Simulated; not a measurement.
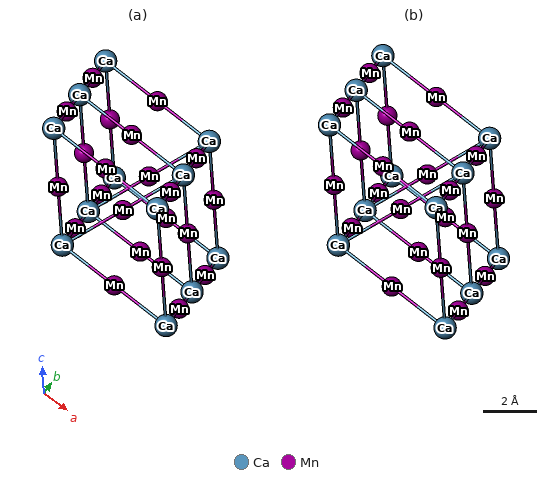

The structure of a crystal of CaMn4 (a generated structure, set up in Im-3m) before (left) and after (right) a relaxation, at one scale.

A ball-and-stick model of the cell of the calculation, repeated 1 × 2 × 1 with one cell outlined, seen slightly off an axis.

Level of theory: DFT PBE, scalar-relativistic, plane waves, PAW.

Input
```yaml
crystal:
  lattice:
    - [-3.0608603314, 3.0608603314, 3.0608603314]
    - [3.0608603314, -3.0608603314, 3.0608603314]
    - [3.0608603314, 3.0608603314, -3.0608603314]
  atoms:
    - { symbol: Ca, position: [0.0, 0.0, 0.0], spin: -0.15 }
    - { symbol: Mn, position: [0.5, 0.5, 0.5], spin: 4.02 }
    - { symbol: Mn, position: [0.0, 0.0, 0.5], spin: 4.02 }
    - { symbol: Mn, position: [0.0, 0.5, 0.0], spin: 4.02 }
    - { symbol: Mn, position: [0.5, 0.0, 0.0], spin: 4.02 }
basis:
  ecutwfc: 420
kpoints:
  mp_grid: { grid: [10, 10, 10] }
hamiltonian:
  xc: pbe
scf:
  occupations: { method: gaussian, width: 0.1 }
output:
  forces: true
  stress: true
  eigenvalues: true
  populations: true
magnetization:
  spin_polarized: true
relax:
  adjacent_minimum: "off"
  f_tol: 0.01
  max_steps: 80
  cell: { stress_tol: 0.05 }
```

Run as
```bash
dft run input.yaml --threads 1 --pin off --max-ram 2560MiB --backend cpu --events-out ev --progress --plain --runs-dir out
```

What changed between the two?

The energy falls by 3.6 meV per atom in 5 accepted moves (8 points after the start). All forces vanish by symmetry, so only the cell relaxes. Pressure: 0.78 GPa at the start and 0.02 GPa at the end. The line search rejected the trial steps at points 4, 6 of the run. At 1 point the geometry stayed and the basis and grid were re-selected for the new cell (energy shift of 0.4 meV per atom at most each time). The atoms keep their places relative to the cell (all moves are under 0.005 Å). Cell: a = b = c 5.302 → 5.456 Å (+2.9 %). Volume +9.0 %. Among the contacts that change: Ca1–Mn2 2.651 → 2.728 Å. The space group stays Im-3m (No. 229). The run may lie on a higher electronic state than the lowest, so the end point isn't shown to be the ground-state structure. Cost: 3 min on 1 thread of INTEL(R) XEON(R) PLATINUM 8581C CPU @ 2.30GHz (Emerald Rapids) (shared host), peak memory 0.78 GiB.
